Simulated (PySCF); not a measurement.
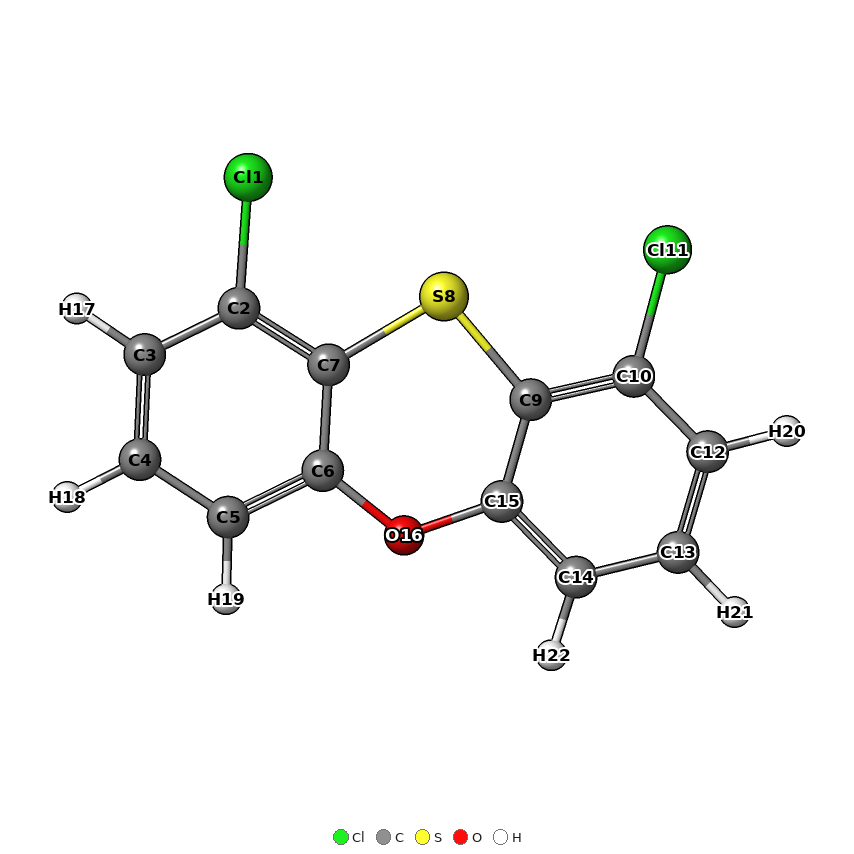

Computed geometry: GFN2-xTB optimisation. No frequency run is at hand to confirm it as a minimum. Method: delta-SCF UKS SCAN, pcX-2 on the ionised atom, pcseg-1 elsewhere, spin-free X2C (atomic blocks) (PySCF 2.14.0).

Give the core-electron binding energies (to vacuum; p and d levels without spin–orbit splitting) of C4 1s, S8 1s, S8 2p, Cl11 1s, Cl11 2p.

| atom | level | binding energy (eV) |
| --- | --- | --- |
| C4 | 1s | 290.3 |
| S8 | 1s | 2477.5 |
| S8 | 2p | 170.1 |
| Cl11 | 1s | 2828.9 |
| Cl11 | 2p | 206.8 |

Run time: the PySCF run behind this (22 atoms in its input) took 4.2 min of wall time on one thread of Arm Neoverse N1, with a peak memory of 0.73 GiB. The host was shared, so the time is rough.
